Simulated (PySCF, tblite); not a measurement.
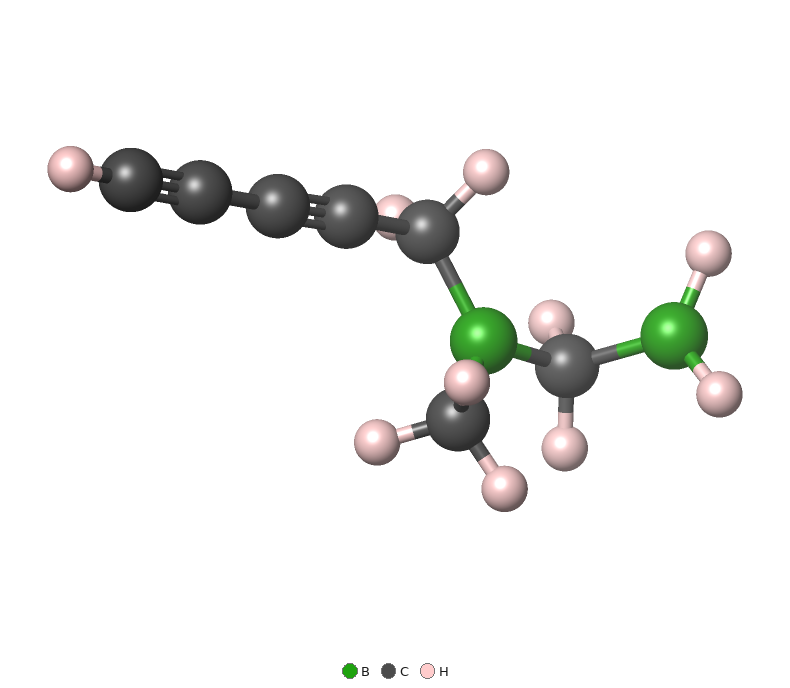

Ball-and-stick drawing of a structure. Multiple sticks mark multiple bonds (one Kekulé form).

The geometry was computed by an optimisation with GFN2-xTB. A GFN2-xTB frequency run at this geometry shows a minimum.

> Give the formula.

C7H10B2, 19 atoms: 7 carbon, 10 hydrogen and 2 boron.

> Describe its rings.

It has no ring.

The parts below concern this one geometry. Atoms keep their numbers from picture to picture.

### Shape

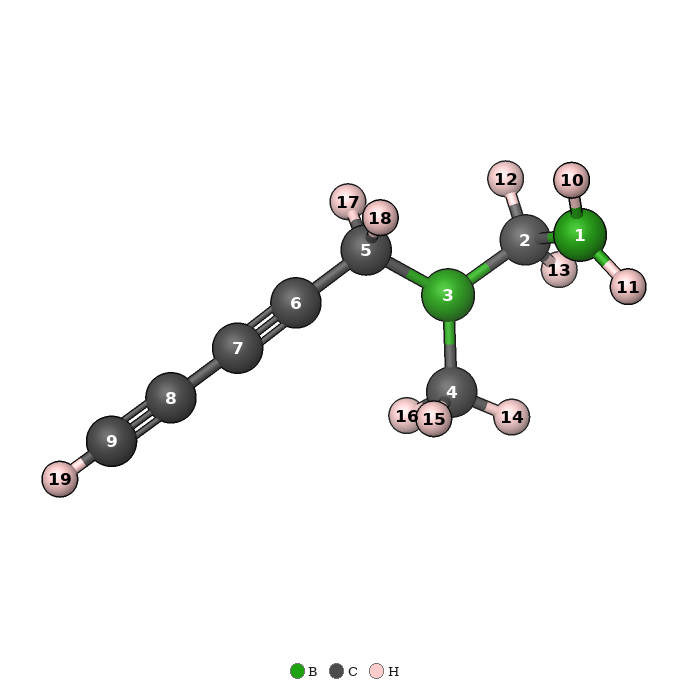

The atoms are numbered. A GFN2-xTB frequency run at this geometry shows a minimum.

> How are the neighbours of atom 6 arranged?

C6 has 2 neighbours (C5 at 1.44, C7 at 1.21 Å); the arrangement is linear.

> What is the geometry at B1?

B1 has 3 neighbours (C2 at 1.57, H10 at 1.17, H11 at 1.17 Å); the arrangement is trigonal planar.

> How are the neighbours of atom 8 arranged?

C8 has 2 neighbours (C7 at 1.36, C9 at 1.20 Å); the arrangement is linear.

> What is the geometry at C5?

C5 has 4 neighbours (B3 at 1.59, C6 at 1.44, H17 at 1.10, H18 at 1.10 Å); the arrangement is tetrahedral.

> What is the dihedral angle C2–B3–C5–C6?

175° in size, that is anti.

### NMR shielding

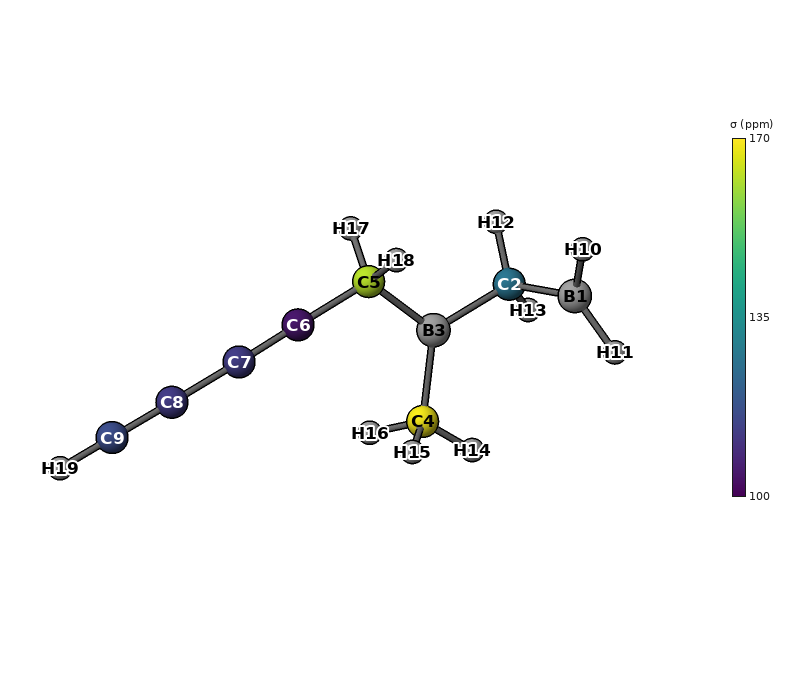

Atoms are coloured by their isotropic NMR shieldings (C only, the others grey). A GFN2-xTB frequency run at this geometry shows a minimum. Properties computed with GIAO PBE0/pcSseg-1 NMR shielding, non-relativistic, gas phase (PySCF 2.14.0).

> Which C atom is the most shielded (lowest chemical shift)?

C4 (168.4 ppm).

> Which C atom is the least shielded (highest chemical shift)?

C6 (104.6 ppm).

> How wide is the range of C shifts?

63.8 ppm.

Give the isotropic NMR shieldings of the C atoms atom by atom.

```tsv
atom	σ (ppm)
C2	126.9
C4	168.4
C5	162.3
C6	104.6
C7	112.8
C8	112.4
C9	116.6
```

### Quadrupole coupling

A GFN2-xTB frequency run at this geometry shows a minimum. Electric field gradients from the ground-state density, PBE0/pcSseg-1 (PySCF 2.14.0), non-relativistic apart from any core potentials.

Give the largest field-gradient component, the quadrupole coupling constant and the asymmetry for 11B at B1 (Q = 40.59 mb), 11B at B3 (Q = 40.59 mb).

| atom | V_zz (a.u.) | e²qQ/h (MHz) | η |
| --- | --- | --- | --- |
| B1 | 0.622 | 5.94 | 0.07 |
| B3 | 0.557 | 5.31 | 0.15 |

### Electronic properties

A GFN2-xTB frequency run at this geometry shows a minimum. Level of theory: PBE0/pcSseg-1, gas phase (PySCF 2.14.0).

Computed properties:

- dipole moment: 1.39 D
- HOMO energy (Kohn–Sham orbital): −6.99 eV
- LUMO energy (Kohn–Sham orbital): −1.96 eV
- HOMO–LUMO gap: 5.04 eV

The geometry is semi-empirical. Around B such bond lengths and angles can be off by a tenth of an ångström or more and by several degrees, and values that hang on the shape move with them.

Wall times with 19 atoms in the input: PBE0/pcSseg-1 NMR shielding in PySCF, 66 s, on one thread of Arm Neoverse N1. The hosts were shared, so the times are rough.
